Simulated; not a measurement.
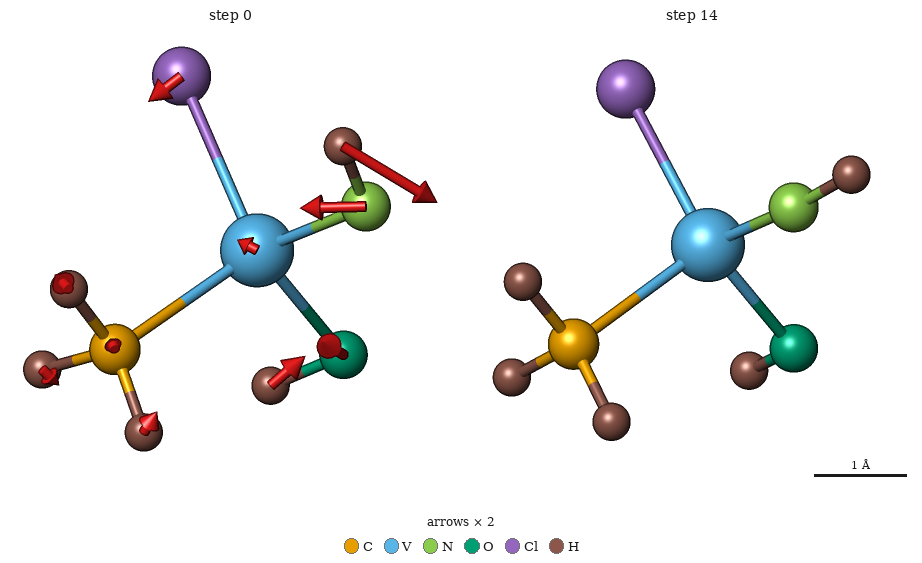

The structure of CH5ClNOV (coarse preliminary run) before (left) and after (right) a relaxation, at one scale. The red arrows give the displacements, 2 times their true length.

A ball-and-stick model, seen from a free direction.

The start comes from a force field.

Theory: RKS PBE-D4/def2-SVP.

Input file:
```yaml
crystal:
  periodic: [false, false, false]
  atoms:
    - {symbol: C, position_ang: [-1.263000, -0.476200, -0.398400]}
    - {symbol: V, position_ang: [0.600800, 0.286100, 0.209700]}
    - {symbol: N, position_ang: [1.107300, -0.616800, 1.710000]}
    - {symbol: O, position_ang: [1.986100, 0.006800, -1.232600]}
    - {symbol: Cl, position_ang: [0.460900, 2.567200, 0.663200]}
    - {symbol: H, position_ang: [-1.232300, -1.488000, -0.683400]}
    - {symbol: H, position_ang: [-2.010200, -0.309700, 0.424300]}
    - {symbol: H, position_ang: [-1.617600, 0.166900, -1.296700]}
    - {symbol: H, position_ang: [0.571000, -0.558500, 2.620000]}
    - {symbol: H, position_ang: [1.480000, 0.371100, -2.013100]}
basis:
  gaussian: {orbitals: def2-SVP}
hamiltonian: {xc: pbe, dispersion: d4}
relax: {f_tol: 0.03, max_steps: 200}
```

Launched with:
```bash
dft run in.yaml --threads 4 --pin off --events-out ev --progress --plain --max-ram 10444MiB
```

Question: Describe what moved and what it gained.

Answer: After 12 accepted moves (14 points after the start) the energy has fallen by 1.796 eV. Largest force component: 3.7 eV/Å at the start, 0.0065 eV/Å at the end. The line search rejected the trial steps at points 4, 8 of the run, counted from 0. The largest move after the best rigid fit is that of H9, 0.62 Å. Largest moves by element: H 0.62 Å, O 0.38 Å, N 0.37 Å, Cl 0.23 Å, V 0.13 Å, C 0.09 Å. Some distances before and after: V2–O4 2.019 → 1.774 Å, V2–N3 1.823 → 1.613 Å, V2–Cl5 2.330 → 2.183 Å, C1–V2 2.103 → 2.021 Å. Bond angles that change, for instance: V2–N3–H9 122.7° → 173.2°, V2–O4–H10 99.2° → 111.3°, O4–V2–Cl5 108.4° → 116.6°. Among other motions, groups turn about V2–O4 by about 20°.

Cost: the run behind this (10 atoms in its input) took 18 s (wall time) on 4 threads of Intel Xeon 6975P-C. The host was shared, and the program was a development build.
